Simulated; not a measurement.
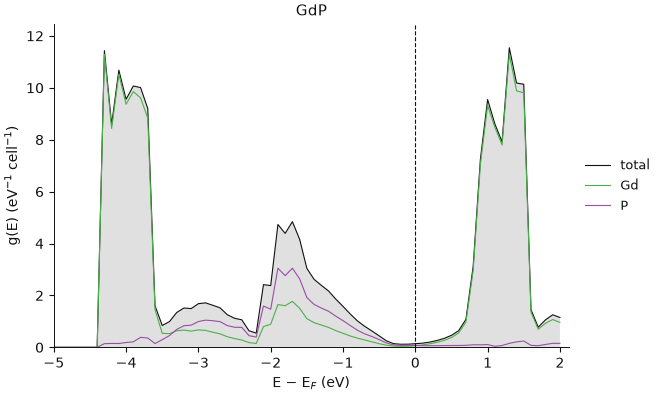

Density of states. Energies are counted from the Fermi level. The partial curves are projected on Löwdin-orthogonalised atomic shells.

The material is GdP, space group Fm-3m (No. 225), 2 atoms in the cell, rocksalt type; a = 4.05 Å, b = 4.05 Å, c = 4.05 Å, α = 60.00°, β = 60.00°, γ = 60.00°.

Method: DFT PBE, spin-orbit coupling, plane waves, PAW, 10×10×10 k mesh.

### Metal or insulator, and how many states lie at the Fermi level?

It is a metal. The density of states at the Fermi level is about 0.15 per eV and cell (mean within 0.25 eV), or 0.074 per atom.

### What carries the states at the Fermi level?

By projected weight, the states within 0.3 eV of the Fermi level are P (50 %) and Gd (50 %).

The run is magnetic, with a net spin moment of 6.9 μB a cell, so time reversal doesn't pair the spinor levels. The structure was built from a prototype or by substitution, so it need not be a known phase.

Time and hardware: the PBE single point with spin-orbit coupling behind this (2 atoms in its input) took 41 s of wall time on 2 threads of Intel Xeon Platinum 8488C (Sapphire Rapids), with a peak memory of 0.77 GiB. The host was shared, so the time is rough. The program was a development build.
